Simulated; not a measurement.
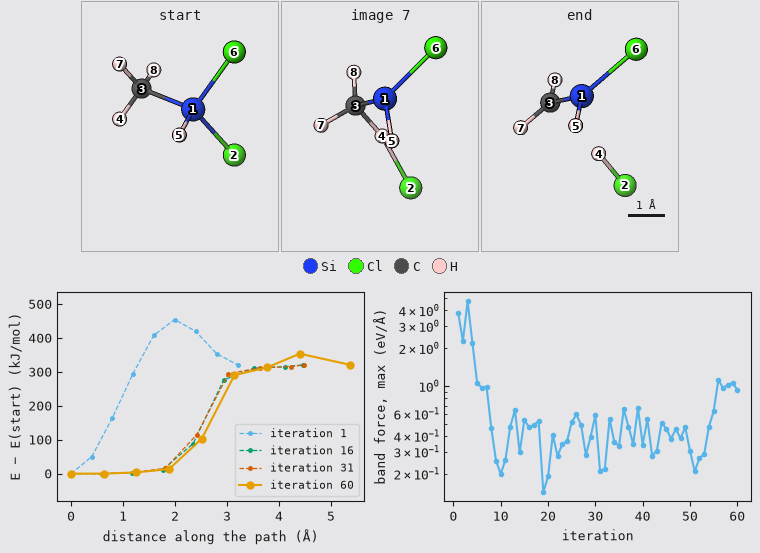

NEB run on CH₄Cl₂Si. Images are numbered from 0 (start) to 8 (end). The plot follows the band through its iterations. Style: ball-and-stick. Shown at a tilt.

Computed with an electronic-structure code, RKS SPW92 (LDA)/def2-SVP. Run with 7 movable images; climbing image.

How did the profile develop, and is the result final?

Answer. The result isn't final. The band hadn't converged when the run stopped after 60 iterations. The largest component of the band force went from 3.8 to 0.94 eV/Å. The barrier read from it is provisional: over the last two iterations the highest image moved from 339.2 kJ/mol to 353.7 kJ/mol. The largest force component is 0.62 eV/Å at the start and 0.63 eV/Å at the end; unless such forces sit on atoms held in place, that end is no minimum, and the barrier measured from it can be far off. The first iteration put the highest image at 454.5 kJ/mol. The energy climbs by 353.7 kJ/mol to image 7 and then falls by 33.0 kJ/mol, so the end point sits at +320.7 kJ/mol.

Timing: the run behind this (8 atoms in its input) lasted 3.4 min of wall time on 4 threads of Intel Xeon Platinum 8375C. Command: `dft run in.yaml --threads 4 --pin off --events-out ev --progress --plain --max-ram 9574MiB`. The host was shared, so the time is rough. The program was a development build.
